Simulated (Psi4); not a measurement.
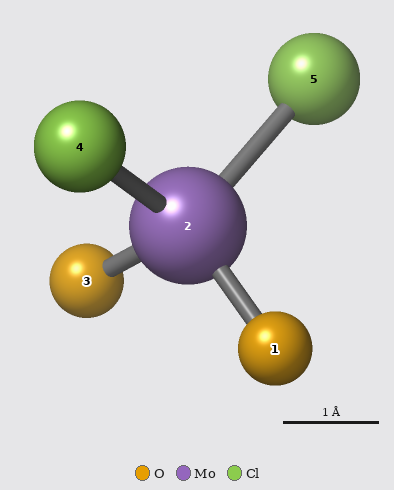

**Figure 1.** The input geometry (ball-and-stick view, seen at a tilt; atoms are numbered from 1 in the order of the input). Sticks mark near contacts. Bond lengths as drawn: Cl–Mo 2.24 Å and Mo–O 1.66 Å.

Energy and gradient calculation, with input and output: MoCl2O2 (charge +1)

System: MoCl2O2, charge +1, multiplicity 2.
Method: SVWN5/def2-SVP, UKS (Psi4 1.11).

The run did not end well. The geometry is that of the parent species in another charge or spin state. The geometry comes from this level: PBE0-D4/def2-TZVP.

Output:
```
gradient() will perform analytic gradient computation.

   => Loading Basis Set <=

    Name: DEF2-SVP
    Role: ORBITAL
    Keyword: BASIS

    !!!  WARNING: ECP capability is in beta. Please check occupations closely.  !!!

         ---------------------------------------------------------
                                   SCF
                              UKS Reference
                        1 Threads,   2098 MiB Core
         ---------------------------------------------------------

  ==> Geometry <==

    Molecular point group: c1
    Full point group: C1

    Geometry (in Bohr), charge = 1, multiplicity = 2:

       Center              X                  Y                   Z               Mass
    ------------   -----------------  -----------------  -----------------  -----------------
         O            0.512751052575    -0.557122930834     3.403204476253    15.994914619570
         MO           0.336250632575    -0.307357830834     0.275518766253    97.905404820000
         O            2.527652642575    -2.221291340834    -0.912174103747    15.994914619570
         CL          -3.495320257425    -1.552573960834    -1.033362233747    34.968852682000
         CL           1.163194792575     3.683970509166    -0.877440933747    34.968852682000

  Running in c1 symmetry.

  Rotational constants: A =      0.09191  B =      0.05664  C =      0.04593 [cm^-1]
  Rotational constants: A =   2755.52167  B =   1697.99687  C =   1376.90794 [MHz]
  Nuclear repulsion =  327.309723767329274

  Charge       = 1
  Multiplicity = 2
  Electrons    = 63
  Nalpha       = 32
  Nbeta        = 31

  ==> Algorithm <==

  SCF Algorithm Type is PK.
  DIIS enabled.
  MOM disabled.
  Fractional occupation disabled.
  Guess Type is SAD.
  Energy threshold   = 1.00e-09
  Density threshold  = 1.00e-08
  Integral threshold = 1.00e-12

  ==> Primary Basis <==

  Basis Set: DEF2-SVP
    Blend: DEF2-SVP
    Number of shells: 39
    Number of basis functions: 95
    Number of Cartesian functions: 104
    Spherical Harmonics?: true
    Max angular momentum: 3

  Core potential: DEF2-SVP
    Number of shells: 4
    Number of ECP primitives: 14
    Number of ECP core electrons: 28
    Max angular momentum: 3

  ==> DFT Potential <==

   => LibXC <=

    Version 7.1.2

   => Composite Functional: SVWN5 <=

    Slater exchange
    Vosko, Wilk & Nusair (VWN5)

    Deriv               =              1
    GGA                 =          FALSE
    Meta                =          FALSE

    Exchange Hybrid     =          FALSE
    MP2 Hybrid          =          FALSE

   => Exchange Functionals <=

    1.0000         XC_LDA_X

   => Correlation Functionals <=

    1.0000     XC_LDA_C_VWN

   => LibXC Density Thresholds  <==

    XC_LDA_C_VWN:  1.00E-15
    XC_LDA_X:  1.00E-15

   => Molecular Quadrature <=

    Radial Scheme          =       TREUTLER
    Pruning Scheme         =           NONE
    Nuclear Scheme         =       TREUTLER

    Blocking Scheme        =         OCTREE
    BS radius alpha        =              1
    Pruning alpha          =              1
    Radial Points          =             99
    Spherical Points       =            590
    Total Points           =         279732
    Total Blocks           =           2181
    Max Points             =            256
    Max Functions          =             91
    Weights Tolerance      =       1.00E-15

  ==> Integral Setup <==

  Using in-core PK algorithm.
   Calculation information:
      Number of atoms:                   5
      Number of AO shells:              39
      Number of primitives:             79
      Number of atomic orbitals:       104
      Number of basis functions:        95

      Integral cutoff                 1.00e-12
      Number of threads:                 1

  Performing in-core PK
  Using 20798160 doubles for integral storage.
  We computed 247356 shell quartets total.
  Whereas there are 304590 unique shell quartets.

  ==> DiskJK: Disk-Based J/K Matrices <==

    J tasked:                  Yes
    K tasked:                   No
    wK tasked:                  No
    Memory [MiB]:             1434
    Schwarz Cutoff:          1E-12

  Cached 100.0% of DFT collocation blocks in 0.136 [GiB].

  Minimum eigenvalue in the overlap matrix is 1.2776056039E-02.
  Reciprocal condition number of the overlap matrix is 3.2155617186E-03.
    Using symmetric orthogonalization.

  ==> Pre-Iterations <==

  SCF Guess: Superposition of Atomic Densities via on-the-fly atomic UHF (no occupation information).

   -------------------------
    Irrep   Nso     Nmo
   -------------------------
     A         95      95
   -------------------------
    Total      95      95
   -------------------------

  ==> Iterations <==

                        Total Energy        Delta E     RMS |[F,P]|

   @UKS iter SAD: -1134.23179498745048   -1.13423e+03   0.00000e+00
   @UKS iter   1: -1133.23301341064894    9.98782e-01   1.62338e-02 DIIS/ADIIS
   @UKS iter   2: -1116.61838703649050    1.66146e+01   4.76328e-02 DIIS/ADIIS
   @UKS iter   3: -1133.77456772807773   -1.71562e+01   1.17137e-02 DIIS/ADIIS
   @UKS iter   4: -1133.54501438684474    2.29553e-01   1.25525e-02 DIIS/ADIIS
   @UKS iter   5: -1134.13027649898254   -5.85262e-01   6.64865e-03 DIIS/ADIIS
   @UKS iter   6: -1134.06288030362066    6.73962e-02   7.83208e-03 DIIS/ADIIS
   @UKS iter   7: -1134.15991973552809   -9.70394e-02   6.10778e-03 DIIS/ADIIS
   @UKS iter   8: -1134.20115928642531   -4.12396e-02   5.39794e-03 DIIS/ADIIS
   @UKS iter   9: -1134.26745542058325   -6.62961e-02   3.44027e-03 DIIS/ADIIS
[... 81 lines of further cycles ...]
   @UKS iter  91: -1134.31010586670504   -6.06357e-03   7.61351e-04 DIIS/ADIIS
   @UKS iter  92: -1134.30885059856450    1.25527e-03   8.54321e-04 DIIS/ADIIS
   @UKS iter  93: -1134.30879227222840    5.83263e-05   8.39093e-04 DIIS/ADIIS
   @UKS iter  94: -1134.30898219041774   -1.89918e-04   8.57728e-04 DIIS/ADIIS
   @UKS iter  95: -1134.30356006055445    5.42213e-03   1.06064e-03 DIIS/ADIIS
   @UKS iter  96: -1134.30766219176144   -4.10213e-03   9.56751e-04 DIIS/ADIIS
   @UKS iter  97: -1134.28621965289722    2.14425e-02   2.01348e-03 DIIS/ADIIS
   @UKS iter  98: -1134.27044104737911    1.57786e-02   2.62499e-03 DIIS/ADIIS
   @UKS iter  99: -1134.27392737639866   -3.48633e-03   2.48274e-03 DIIS/ADIIS
   @UKS iter 100: -1134.28963706499894   -1.57097e-02   1.94590e-03 DIIS/ADIIS

PsiException: Could not converge SCF iterations in 100 iterations.

  Failed to converge.
```

Standard output:
```
psi4.driver.p4util.exceptions.SCFConvergenceError: Could not converge SCF iterations in 100 iterations.
```

The run was set up as follows.

The input (job.py):
```python
import psi4

psi4.set_memory('2200 MB')
psi4.set_num_threads(1)
psi4.core.set_output_file('output.dat', False)

molecule = psi4.geometry("""
1 2
O      0.30384906    -0.36624782     3.23205528
Mo     0.12734864    -0.11648272     0.10436957
O      2.31875065    -2.03041623    -1.08332330
Cl    -3.70422225    -1.36169885    -1.20451143
Cl     0.95429280     3.87484562    -1.04859013
units bohr
symmetry c1
""")

psi4.set_options({
    'basis': 'def2-SVP',
    'reference': 'uks',
    'puream': True,
    'e_convergence': 1e-09,
    'd_convergence': 1e-08,
    'scf_type': 'pk',
    'dft_radial_points': 99,
    'dft_spherical_points': 590,
    'maxiter': 100,
})

energy_value, wavefunction = psi4.gradient("scf", dft_functional={"name": "SVWN5", "x_functionals": {"LDA_X": {}}, "c_functionals": {"LDA_C_VWN": {}}}, return_wfn=True)
psi4.oeprop(wavefunction, "DIPOLE", "MAYER_INDICES", "LOWDIN_CHARGES", title="SCF")
print('gradient / Eh bohr^-1')
print(energy_value.np.round(6))
print(f'energy = {wavefunction.energy():.10f} Eh')
for k, v in sorted(psi4.core.scalar_variables().items()):
    print(f'{k:45s} {v:18.10f}')
```

Run as:
```bash
python job.py
```

What the run reported:

- outcome: not converged
- hardware: 1 thread of Intel Xeon (Granite Rapids), 64 GiB of memory available, shared host
- wall time: 51 s
- peak memory: 0.52 GiB

The run did not converge: “psi4.driver.p4util.exceptions.SCFConvergenceError: Could not converge SCF iterations in 100 iterations.” Its last values aren't those of a finished run.
